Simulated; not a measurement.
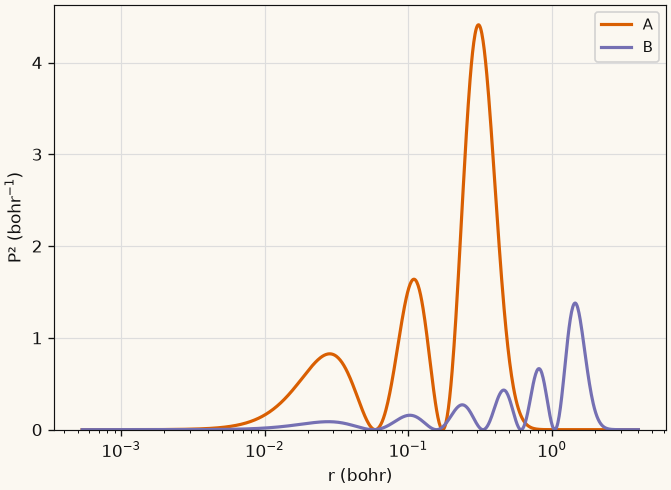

System: Pu⁴⁰⁺ (Z = 94, 54 electrons), configuration [Kr] 4d10 4f7 7p1 (high spin). Level of theory: scalar-relativistic Kohn-Sham, PBE, spin-polarised, spherical densities, point nucleus. Computed with the in-house radial solver.

The plot shows the radial probability densities P² of 7p up and 4p up.

Which curve belongs to which orbital?

Answer. A is 4p up; B is 7p up. 4p up: outer maximum at 0.307 bohr, ⟨r⟩ = 0.318 bohr, 2 nodes, eigenvalue −2599 eV; 7p up: outer maximum at 1.45 bohr, ⟨r⟩ = 1.33 bohr, 5 nodes, eigenvalue −618.3 eV.

The run behind this took 0.24 s (wall time) on one thread (processor not recorded).
